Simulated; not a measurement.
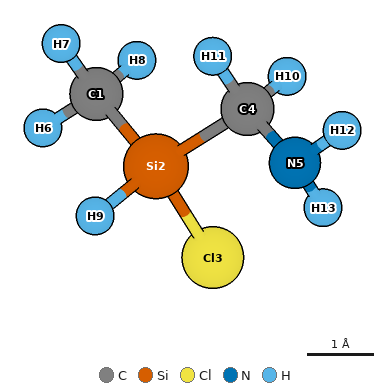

C2H8ClNSi (coarse preliminary run), before the relaxation. Style: ball-and-stick. Shown from a free direction.

The start comes from a force field.

All numbers below come from RKS PBE-D4/def2-SVP.

Input
```yaml
crystal:
  periodic: [false, false, false]
  atoms:
    - {symbol: C, position_ang: [-1.854200, -0.702700, 0.620000]}
    - {symbol: Si, position_ang: [-0.247700, 0.147900, 0.759200]}
    - {symbol: Cl, position_ang: [0.880500, -0.967500, 2.027900]}
    - {symbol: C, position_ang: [0.706200, 0.249000, -0.904500]}
    - {symbol: N, position_ang: [1.947100, 0.879800, -0.828200]}
    - {symbol: H, position_ang: [-2.396400, -0.718400, 1.580600]}
    - {symbol: H, position_ang: [-2.532100, -0.081800, -0.049400]}
    - {symbol: H, position_ang: [-1.776800, -1.651000, 0.189900]}
    - {symbol: H, position_ang: [-0.387300, 1.513200, 1.418400]}
    - {symbol: H, position_ang: [0.758500, -0.769600, -1.283900]}
    - {symbol: H, position_ang: [0.000300, 0.803100, -1.582200]}
    - {symbol: H, position_ang: [2.408600, 0.896000, -1.712100]}
    - {symbol: H, position_ang: [2.513600, 0.367200, -0.220700]}
basis:
  gaussian: {orbitals: def2-SVP}
hamiltonian: {xc: pbe, dispersion: d4}
relax: {f_tol: 0.03, max_steps: 200}
```

Run as
```bash
dft run in.yaml --threads 4 --pin off --events-out ev --progress --plain --max-ram 10444MiB
```

> Where does the relaxation end?

H10 moves most after the best rigid fit: 0.20 Å. Largest moves by element: H 0.20 Å, Cl 0.16 Å, N 0.08 Å, C 0.07 Å, Si 0.06 Å. Among the contacts that change: Si2–Cl3 2.031 → 2.107 Å, C4–N5 1.394 → 1.460 Å, C1–H8 1.044 → 1.109 Å, C1–Si2 1.823 → 1.879 Å. Bond angles that change, for instance: H6–C1–H7 103.1° → 108.1°, Si2–C4–N5 114.7° → 110.3°, H6–C1–H8 112.5° → 108.2°. After 6 geometry steps the energy has fallen by 9.68 kcal/mol. Largest force component: 2.6 eV/Å at the start, 0.012 eV/Å at the end.

The structure at the end:

```xyz
13

C    -1.8953   -0.6980    0.6175
Si   -0.2484    0.1998    0.7336
Cl    1.0181   -0.8813    2.0239
C     0.6487    0.2731   -0.9321
N     1.9805    0.8469   -0.7648
H    -2.3704   -0.7848    1.6149
H    -2.5899   -0.1433   -0.0475
H    -1.7604   -1.7193    0.2081
H    -0.4095    1.5685    1.3294
H     0.5952   -0.7457   -1.4031
H     0.0322    0.9365   -1.5827
H     2.4902    0.8563   -1.6569
H     2.5292    0.2567   -0.1253
```

After the run, drawn alike:

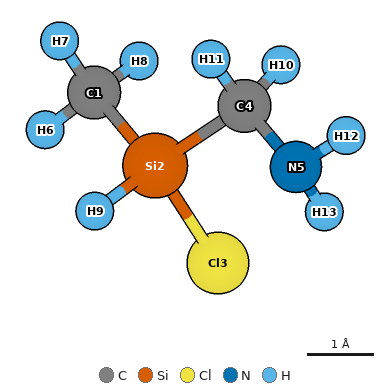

Cost: the run behind this (13 atoms in its input) needed 9.5 s of wall time on 4 threads of Arm Neoverse V2. The host was shared, so the time is rough. The program was a development build.
